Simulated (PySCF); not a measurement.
C₆H₁₀N₂Si

Input file:

```
{"job": {"kind": "nmr", "xc": "PBE0", "basis": "pcSseg-1"}, "charge": 0, "multiplicity": 1}
N      3.617861     0.957017     1.792099
C      2.703199     0.312711     1.546057
Si     1.199679    -0.718787     1.135424
C      0.617313    -0.060400    -0.561099
C      0.082576     1.370329    -0.445731
C     -1.285571     1.364317     0.171711
N     -2.077389     0.393441     0.252265
C     -1.732175    -0.892901    -0.286721
C     -0.488644    -0.918030    -1.176726
H      0.249168    -0.484203     2.223012
H      1.631065    -2.114834     1.032834
H      1.476917    -0.060441    -1.243425
H      0.749150     2.003110     0.146220
H      0.002096     1.829431    -1.438283
H     -1.634601     2.302786     0.590946
H     -1.608269    -1.567900     0.568231
H     -2.610816    -1.241632    -0.839481
H     -0.155701    -1.948671    -1.313258
H     -0.745662    -0.516093    -2.161536
```

Run with:

```sh
OMP_NUM_THREADS=1 python probes_run.py task.json out
```

Geometry: GFN2-xTB.

Level of theory: PySCF, PBE0/pcSseg-1, SCF density, gas phase, non-relativistic.

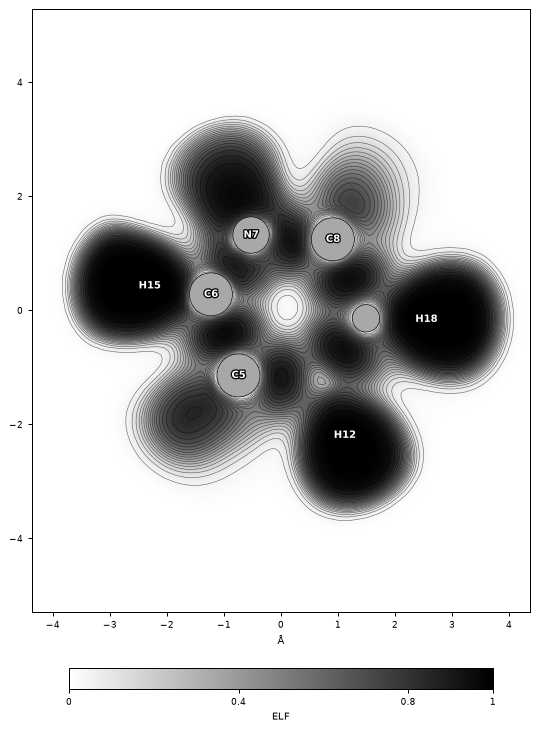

Figure 1. Electron localisation function on the plane of atoms C5, C6 and N7. Grey discs cover the atomic cores.

Q: Describe what can be read from this map.

A: The section cuts through C, N and H sites.
C–C (1.50 Å): the ELF peaks at about 0.95 between the atoms, as expected for a shared electron pair.
C–H (1.09 Å): the ELF climbs to about 1 towards the hydrogen, as it does in any bond to H: a covalent bond by its length.
C–N (1.26 Å): the ELF peaks at about 0.90 between the atoms; a multiple bond.
The ELF also peaks beside N7, away from the bonds: lone-pair regions.

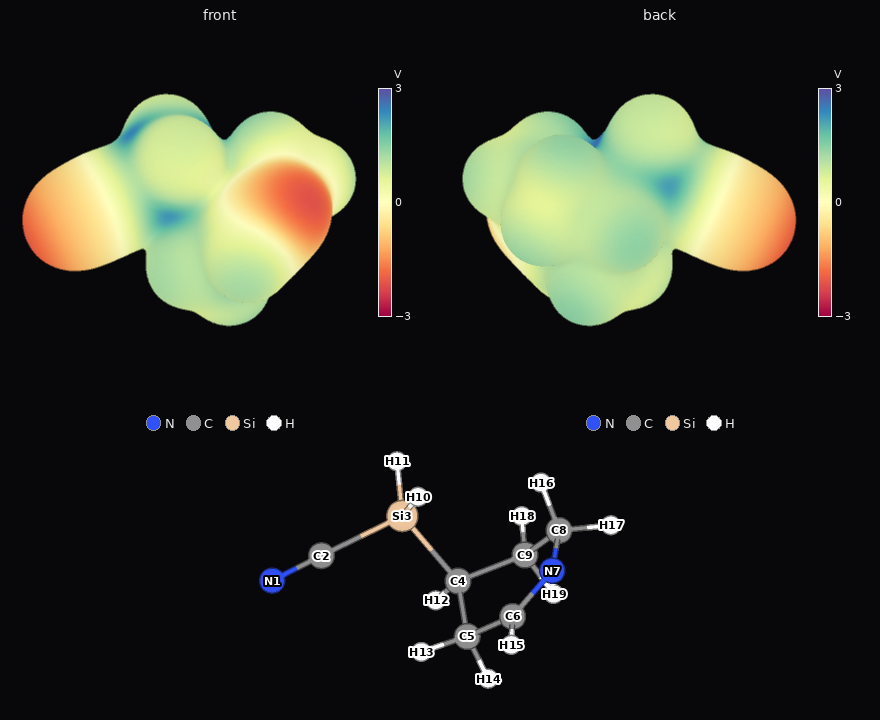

Figure 2. The electrostatic potential painted on the density surface at 0.004 e/bohr³, seen from the front and from behind; the colour scale runs from red (negative) to blue (positive). The bare structure is drawn below in the same view.

Q: Where is the surface potential most negative and most positive?

A: The most negative region (about −2.0 V) lies over N7, the most positive (about +2.5 V) over Si3. N7 is a likely acceptor of a hydrogen bond.

Time and hardware: the PBE0/pcSseg-1 NMR shielding run behind this (19 atoms in its input) took 87 s of wall time on one thread of Arm Neoverse N1, with a peak memory of 1 GiB. The host was shared with other jobs.
